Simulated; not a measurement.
# Single-point calculation, with input and output: GdSi

The run: single-point calculation of GdSi (4 atoms in the cell). Method and program: DFT PBE+U, scalar-relativistic, plane waves, PAW, Ueff = 6 eV on Gd f, spin-polarised.

The structure was built on a prototype by a generator; it need not be a known phase. Figures and captions count atoms from 1; the log counts them from 0 in places.

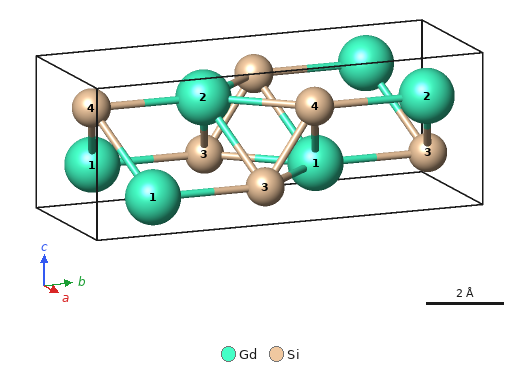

**Figure 1.** The structure as given in the input (ball-and-stick view of the cell 2 times as large as that of the calculation, set on its symmetry axes, seen slightly off an axis; atoms are numbered from 1 in the order of the input). An atom can appear more than once, as a periodic image.

The input:
```yaml
crystal:
  lattice:
    - [2.0532696838, -5.4258385641, 0.0]
    - [2.0532696838, 5.4258385641, 0.0]
    - [0.0, 0.0, 4.0464208005]
  atoms:
    - { symbol: Gd, position: [0.85475, 0.14525, 0.25], spin: 7.0 }
    - { symbol: Gd, position: [0.14525, 0.85475, 0.75], spin: 7.0 }
    - { symbol: Si, position: [0.564, 0.436, 0.25] }
    - { symbol: Si, position: [0.436, 0.564, 0.75] }
basis:
  ecutwfc: 420
  ecutrho_ratio: 4
kpoints:
  mp_grid: { grid: [6, 6, 6] }
hamiltonian:
  xc: pbe
  hubbard: { sites: [{ species: Gd, l: f, u_eff: 6.0 }] }
scf:
  occupations: { method: gaussian, width: 0.05 }
  lower_state_search: "off"
output:
  forces: true
  stress: true
  eigenvalues: true
  populations: true
  hubbard: { sites: [{ species: Gd, l: f }] }
magnetization:
  spin_polarized: true
checkpoint:
  read: start.run
  write: ck
  compress: false
  write_wavefunctions: false
  write_every: 100000
```

Hardware: 2 threads of Arm Neoverse V2, 24 GiB of memory available, shared host.

Launch command:
```bash
dft run input.yaml --threads 2 --pin off --max-ram 2662MiB --backend cpu --events-out ev --progress --plain --runs-dir out
```

The program's output:
```
Gd: projections on atomic orbitals take those of the free atom [Kr 4d10] 4f7 5s2 5p6 5d1 6s2, of charge +0.00 (hamiltonian.pseudopotentials.projection_atoms); the dataset's partial waves leave at most 2.5e-4 of an orbital's norm unspanned inside its sphere
Si: projections on atomic orbitals take those of the free atom [Ne] 3s2 3p2, of charge +0.00 (hamiltonian.pseudopotentials.projection_atoms); the dataset's partial waves leave at most 6.1e-8 of an orbital's norm unspanned inside its sphere
Engine: dft, aarch64-unknown-linux-gnu
Pseudopotentials: kind: paw
Pseudopotential: Gd, paw, valence charge 18, recommended cutoff 420 eV (normal), Gd.paw
Pseudopotential: Si, paw, valence charge 4, recommended cutoff 420 eV (normal), Si.paw
Functional definition: PBE
  parameter kappa = 0.804
  parameter beta = 0.06672455060314922
  exchange = pbe_x(kappa = kappa, mu = beta*pi^2/3)
  correlation = pbe_c(beta = beta)
Crystal: 4 atoms, lattice volume = 90.160 Å³
Basis set: ecut = 420 eV, 1785 PW (Γ), exchange–correlation on 80×80×60 points (8 copies of the dense FFT grid, shifted against one another)
Bands: 35, of which v1, the nominal top of the filled ones, is band 22 counted from 1 (21 counted from 0)
Symmetry: 8 space group operations
Space group: Cmcm (ITA 63), of the structure as read, at distance tolerance 4.5e-5 Å
Magnetic group: BNS 63.457 (UNI 555), of the structure as read, at distance tolerance 4.5e-5 Å
k-points: 52 of 216
Non-local potential: Gd, projectors of the file, l = 0: 3, l = 1: 2, l = 2: 2, l = 3: 3
Non-local potential: Si, projectors of the file, l = 0: 2, l = 1: 2, l = 2: 2
PAW form: soft (Blöchl's): semilocal exchange-correlation on the pseudo side does not see the compensation charge
PAW one-centre angular grid: Gd, 590 points (default); XC on 64 Gauss nodes
PAW one-centre angular grid: Si, 110 points (default); XC on 64 Gauss nodes
Initial density: read from a saved state, or passed on in memory by an earlier SCF of this step, an earlier step, the calling program or the single point that the run made first
Stability of the state it starts from, as read at its close in the collinear treatment: not read negative (Ritz values of 1 − χ₀K, real part plus size of imaginary part, from 0.65 to 1.0, by its mixing steps under the symmetry group of the SCF that read it); its run was given moments
Starting moments: Σ|m| = 14 μB on 2 of 4 sites; this step starts from the density that it was given
Initial wavefunctions: pseudopotential atomic-orbital guess
Functional: x = pbe(κ = 0.804, μ = 0.2195149727645171), c = pbe(β = 0.06672455060314922)
iter 1 solved again at ethr=6.57e-6 eV; its pass at ethr=3.10e-3 eV (dr2=2.89e-3 eV) is discarded
SCF iter   1: F=—  HF=-19938.938919 eV  |F-HF|=—  |Δ(HF+E_count)|=         —  Δρ=8.83e-4 (↑6.09e-4 ↓8.83e-4)  dr2=2.25e-3  dr2_m=2.74e-4  M=15.454 μB ∫|m|=15.619 μB  β_m=0.30  ethr=6.57e-6  ⟨swp⟩=2.7  Hψ=23402  notcnv=0
preconditioner: auto → Kerker (q_TF=auto, 2.421 Å⁻¹)  [metal: Δε(μ)=0.016 eV  Ē_g=13.484 eV  σ=0.050 eV  W_gap=0.18  n_scr=26 (ndim 8)  ℏωp=24.7 eV  f_vac=0.000  D(μ)=1.89/eV (n_scr^D=12)]
spin=Collinear: Kerker preconditioning applied to the charge; magnetization (m = ρ↑ − ρ↓) channel mixes plain (no charge-response kernel on spin).
SCF iter   2: F=—  HF=-19938.939507 eV  |F-HF|=—  |Δ(HF+E_count)|=   5.88e-4  Δρ=7.29e-4 (↑4.88e-4 ↓7.29e-4)  dr2=1.54e-3  dr2_m=1.81e-4  M=15.447 μB ∫|m|=15.610 μB  β_m=0.49  ethr=5.11e-6  ⟨swp⟩=1.2  Hψ=3671  notcnv=0
SCF iter   3: F=—  HF=-19938.940662 eV  |F-HF|=—  |Δ(HF+E_count)|=   1.15e-3  Δρ=2.21e-4 (↑1.23e-4 ↓2.21e-4)  dr2=1.89e-4  dr2_m=1.03e-5  M=15.426 μB ∫|m|=15.582 μB  β_m=0.74  ethr=3.50e-6  ⟨swp⟩=2.3  Hψ=5412  notcnv=0
SCF iter   4: F=—  HF=-19938.940755 eV  |F-HF|=—  |Δ(HF+E_count)|=   9.31e-5  Δρ=5.31e-5 (↑5.31e-5 ↓3.97e-5)  dr2=6.26e-6  dr2_m=7.46e-7  M=15.418 μB ∫|m|=15.570 μB  β_m=0.75  ethr=4.30e-7  ⟨swp⟩=2.3  Hψ=5539  notcnv=0
SCF iter   5: F=—  HF=-19938.940757 eV  |F-HF|=—  |Δ(HF+E_count)|=   1.99e-6  Δρ=2.30e-5 (↑2.30e-5 ↓1.44e-5)  dr2=9.99e-7  dr2_m=1.21e-7  M=15.418 μB ∫|m|=15.570 μB  β_m=0.67  ethr=1.42e-8  ⟨swp⟩=2.0  Hψ=5762  notcnv=0
SCF iter   6: F=—  HF=-19938.940757 eV  |F-HF|=—  |Δ(HF+E_count)|=   1.83e-8  Δρ=7.57e-6 (↑7.57e-6 ↓7.20e-6)  dr2=1.19e-7  dr2_m=1.54e-8  M=15.418 μB ∫|m|=15.570 μB  β_m=0.84  ethr=2.27e-9  ⟨swp⟩=2.0  Hψ=5872  notcnv=0
SCF iter   7: F=-19938.940757 eV  HF=-19938.940757 eV  |F-HF|=2.29e-9  |Δ(HF+E_count)|=   7.91e-8  Δρ=1.28e-6 (↑1.19e-6 ↓1.28e-6)  dr2=4.51e-9  dr2_m=2.53e-10  M=15.418 μB ∫|m|=15.571 μB  ethr=2.27e-10  ⟨swp⟩=6.4  Hψ=15842  notcnv=0
SCF 1 converged in 7 iterations: F = -19938.940757 eV  dr2 = 4.51e-9
  greatest PAW one-centre occupation: 0.998 electrons in one spin orbital (limit 2), on the Gd atom at site 1 (counted from 0), in its partial waves of l = 0
```

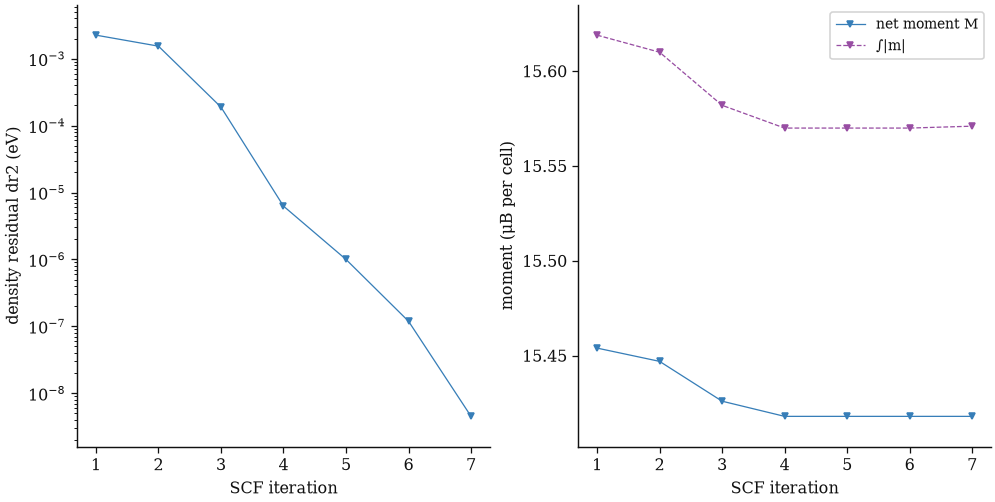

**Figure 2.** Convergence of the self-consistent field: density residual dr2 and magnetic moment against the SCF iteration. The residual falls at every step. The net moment stays at 15.4 μB per cell.

```
SCF converged after 7 iterations
Magnetization: 15.4180 μB (29.7090 up, 14.2910 down)
Absolute magnetization: 15.5718 μB (∫|ρ↑−ρ↓|, with the PAW one-centre terms)
Spin contamination: 0.0363 ħ² per cell (⟨S²⟩ above its minimum at these occupations)
Per-site moments (μB) at R_I (Å): [(7.26064819591298, 1.2434456155672842), (7.26064819591298, 1.2434456155672842), (-0.024573808945786806, 1.0123276187603087), (-0.02457380894578647, 1.0123276187603087)]
Free energy (F): -19938.940757 eV
Harris-Foulkes:  -19938.940757 eV  (|F-HF|=2.29e-9)
Internal energy: -19938.938253 eV  (E = F + TS)
E sigma→0 (E₀):  -19938.939505 eV
Entropy (-TS):   -0.002504 eV (-0.626 meV/atom)
Fermi energy:    12.297905 eV
--- Per-component energies (eV) ---
  E_band       = -54.717775
  E_kinetic    = 894.899737
  E_local      = -4415.276938  (includes V_loc(G=0)·N_el)
  E_nonlocal   = 618.349701
  E_hartree    = 1850.204682
  E_xc         = -582.033700
  E_vxc        = -606.084731  (∫ρ·V_xc dr)
  E_hubbard    = 0.115961  (on-site DFT+U / exact-exchange correction)
  E_vhub       = -41.823628  (the Hubbard potential's part of the band-sum identity)
  E_paw        = -13918.713663  (= ΣΔE_a)
  E_vpaw       = -205.189776  (= ΣTr[D̂ρ^β])
  E_aug_tail   = 0.000013  (compensation charges beyond the density's cutoff)
  E_ewald      = -4386.484045
  E_smearing   = -0.002504  (= −TS)
  E_closure    = 0.000000  (closes the sum)
  Σ components = -19938.940757   (vs F -19938.940757, Δ=0.00e0)
--- Forces (eV/Å), atoms counted from 1 ---
  atom   1  Gd     0.00000000     0.03934869     0.00000000
  atom   2  Gd    -0.00000000    -0.03934869     0.00000000
  atom   3  Si     0.00000000    -0.48792951     0.00000000
  atom   4  Si    -0.00000000     0.48792951    -0.00000000
  max |Σ_I F_I| component: 1.11e-16 eV/Å
--- Stress (GPa, compression-positive) ---
        1.583146      -0.000000       0.000000
       -0.000000      -0.089280       0.000000
        0.000000       0.000000      -2.930335
  P = ⅓ Tr σ = -0.4788 GPa (-4.788 kbar)
--- Band table (eV; the first three rows and the last of 104) ---
  k-point 0 ↑: bands = ["-32.9395", "-32.8933", "-10.5479", "-10.3562", "-10.3511", "-10.2409", "-10.1560", "-10.1420", "1.7489", "4.3042", "4.3310", "4.3320", "4.3373", "4.3424", "4.3437", "4.3579", "4.3636", "4.3666", "4.3667", "4.3748", "4.3776", "4.3830", "4.4077", "6.2993", "9.4079", "9.6663", "10.0974", "10.2140", "12.2350", "13.2633", "13.3966", "14.3077", "14.6057", "14.6866", "14.7912"]
  k-point 1 ↑: bands = ["-32.9353", "-32.8953", "-10.5204", "-10.3759", "-10.3449", "-10.2448", "-10.1914", "-10.1754", "2.0154", "4.3002", "4.3258", "4.3307", "4.3362", "4.3408", "4.3432", "4.3533", "4.3652", "4.3683", "4.3708", "4.3778", "4.3829", "4.3894", "4.4006", "6.2811", "8.4494", "9.6502", "10.0536", "11.2437", "11.7803", "12.1996", "13.2637", "14.3243", "14.4328", "15.0435", "15.4719"]
  k-point 2 ↑: bands = ["-32.9246", "-32.9015", "-10.4521", "-10.4160", "-10.3164", "-10.2922", "-10.2585", "-10.2331", "2.7665", "4.2406", "4.3185", "4.3345", "4.3351", "4.3384", "4.3513", "4.3623", "4.3638", "4.3709", "4.3797", "4.3814", "4.3932", "4.3955", "4.4014", "5.4774", "8.2520", "10.0400", "10.1700", "10.5982", "11.0142", "11.4244", "14.0023", "14.5835", "14.8743", "15.4786", "15.9066"]
  k-point 51 ↓: bands = ["-29.7030", "-29.7030", "-8.2397", "-8.2397", "-7.8777", "-7.8777", "-7.7285", "-7.7285", "4.3663", "4.3663", "8.8671", "8.8671", "11.1729", "11.1729", "12.6329", "12.6329", "14.2245", "14.2245", "14.2685", "14.2685", "15.5140", "15.5140", "15.6913", "15.6913", "15.7249", "15.7249", "15.7317", "15.7317", "15.7708", "15.7708", "15.8702", "15.8702", "16.0673", "16.0673", "17.0244"]
Occupation matrices written to [file]
--- Löwdin populations: 4 sites ---
  site symbol       q [e]    m [muB]
     0     Gd     17.7773     7.7206
     1     Gd     17.7773     7.7206
     2     Si      4.1487    -0.0339
     3     Si      4.1487    -0.0339
  spilling = 0.003362 (of n_electrons = 44.000000)
--- Occupation matrices: 2 shells (run DFT+U table (all-electron-ortho-atomic); ε = 9.79e-5) ---
  Gd0 f_4F: site group C2v (mm2)
  Gd0 f_4F up     Tr n = 6.9949  λ = 0.999 0.999 0.999 0.999 0.999 0.999 0.999  [xz2 0.70 B2(1.00) | 3× xyz 0.33 A1(0.33) | 3× yz2 0.27 A1(0.33)]
  Gd0 f_4F dn     Tr n = 0.0143  λ = 0.001 0.001 0.002 0.002 0.002 0.002 0.004  [z3 0.90 B1(1.00) | y(3x2-y2) 0.58 A1(1.00) | 2× z(x2-y2) 0.45 B1(0.50) | xyz 1.00 A2(1.00) | yz2 0.58 A1(1.00) | xz2 0.57 B2(1.00)]
  Gd1 f_4F: site group C2v (mm2)
  Gd1 f_4F up     Tr n = 6.9949  λ = 0.999 0.999 0.999 0.999 0.999 0.999 0.999  [xz2 0.70 B2(1.00) | 3× xyz 0.33 A1(0.33) | 3× yz2 0.27 A1(0.33)]
  Gd1 f_4F dn     Tr n = 0.0143  λ = 0.001 0.001 0.002 0.002 0.002 0.002 0.004  [z3 0.90 B1(1.00) | y(3x2-y2) 0.58 A1(1.00) | 2× z(x2-y2) 0.45 B1(0.50) | xyz 1.00 A2(1.00) | yz2 0.58 A1(1.00) | xz2 0.57 B2(1.00)]
  Tr n, λ and their labels are of the run-group-symmetrised matrices; stabiliser: 8 of 16 elements of G0×{1,Θ} (closed), max defect 4.4e-15 at τ = 2.1e-5
```

File populations.tsv:
```
# site	symbol	l	j	q_up	q_dn
# orbitals = lowdin
# n_electrons = 44.000000
# spilling = 0.003362
# projection_atom_Gd: [Kr 4d10] 4f7 5s2 5p6 5d1 6s2
# projection_atom_Si: [Ne] 3s2 3p2
0	Gd	0_5S	-	0.980676	0.983281
0	Gd	0_6S	-	0.248533	0.195933
0	Gd	1_5P	-	2.990999	2.978448
0	Gd	2_5D	-	1.532185	0.853078
0	Gd	3_4F	-	6.996571	0.017638
1	Gd	0_5S	-	0.980676	0.983281
1	Gd	0_6S	-	0.248533	0.195933
1	Gd	1_5P	-	2.990999	2.978448
1	Gd	2_5D	-	1.532185	0.853078
1	Gd	3_4F	-	6.996571	0.017638
2	Si	0_3S	-	0.602731	0.618835
2	Si	1_3P	-	1.454681	1.472454
3	Si	0_3S	-	0.602731	0.618835
3	Si	1_3P	-	1.454681	1.472454
```

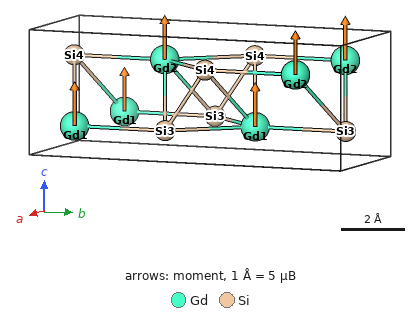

**Figure 3.** Magnetic moments of the sites as orange arrows (ball-and-stick view of the cell 2 times as large as that of the calculation, set on its symmetry axes, seen slightly off an axis; atoms are numbered from 1 in the order of the input); small moments hardly show. The run is collinear, so the axis drawn is arbitrary. Site moments: Gd1, Gd2 (7.26 μB). They are counted near the atoms and needn't add up to the moment of the cell.

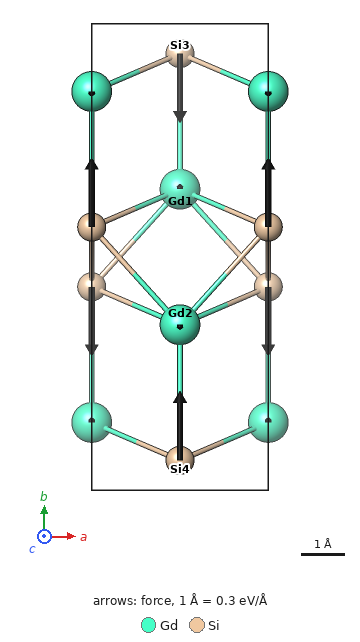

**Figure 4.** Forces on the atoms as black arrows (ball-and-stick view of the cell 2 times as large as that of the calculation, set on its symmetry axes, along the c axis; atoms are numbered from 1 in the order of the input). The largest act on Si3, Si4 (0.49 eV/Å). The geometry is not a stationary point of this energy.

Results in brief:

| quantity | value |
| --- | --- |
| outcome | converged |
| space group (tolerance 0.01 Å) | Cmcm (63) |
| electrons treated | 44 |
| free energy | −19938.9408 eV |
| Fermi energy | 12.298 eV |
| gap on the k-point mesh | none (metallic) |
| net moment of the cell | 15.42 μB |
| integrated absolute moment | 15.57 μB |
| pressure | −0.48 GPa |
| largest force (length of the vector) | 0.488 eV/Å |
| wall time | 12 s (CPU time 23 s) |
| peak memory | 0.65 GiB |

Remarks:

DFT+U on an f shell has many self-consistent states, and spin–orbit coupling is left out here.
